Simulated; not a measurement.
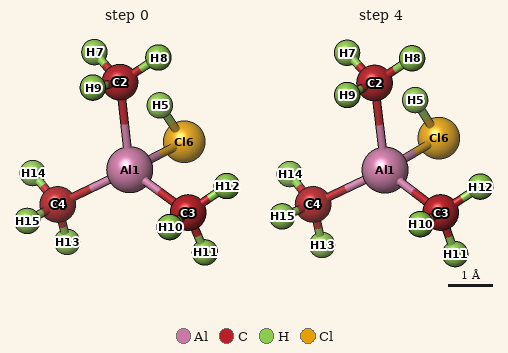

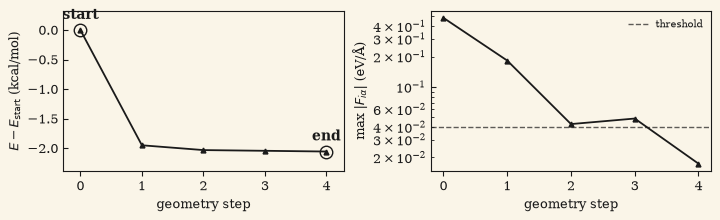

First and last geometry of a constrained relaxation of C₃H₁₀AlCl, with the history of the run. Style: ball-and-stick. Shown at a tilt.

The reaction that was planned forms Al1–Cl6, C2–H5 and breaks Al1–C2, H5–Cl6 (atoms numbered from 1 in input order).

These are results of an electronic-structure code, RKS PBE0-D4/def2-SVP, not measurements. Settings: held fixed: the distance between atoms 1 (Al) and 6 (Cl), the distance between atoms 2 (C) and 5 (H), the distance between atoms 1 (Al) and 2 (C), the distance between atoms 5 (H) and 6 (Cl), counting from 1; force threshold 0.04 eV/Å; at most 150 steps.

**Did the run converge, and what did it change?**

It converged. The atom that moves furthest after the best rigid fit is H9 (0.17 Å). Largest moves by element: H 0.17 Å, Cl 0.08 Å, Al 0.05 Å, C 0.04 Å. Some distances before and after: Al1–C3 1.990 → 1.958 Å, C3–H10 1.094 → 1.104 Å, C2–H9 1.099 → 1.108 Å, C2–H7 1.096 → 1.102 Å. Bond angles that change, for instance: Al1–C2–H9 99.6° → 92.6°, Al1–Cl6–H5 53.2° → 57.6°, C3–Al1–Cl6 103.0° → 105.9°. After 4 geometry steps the energy has fallen by 2.06 kcal/mol. Largest force component left free by the constraints: 0.48 eV/Å at the start, 0.017 eV/Å at the end. Cost: 8.5 s on 8 threads of Arm Neoverse V1, with other jobs on the host.

```csv
step,"E − E(0), kcal/mol","largest force component, eV/Å"
0,0.00,0.4845
1,-1.95,0.1827
2,-2.03,0.0428
3,-2.04,0.0486
4,-2.06,0.0173
```
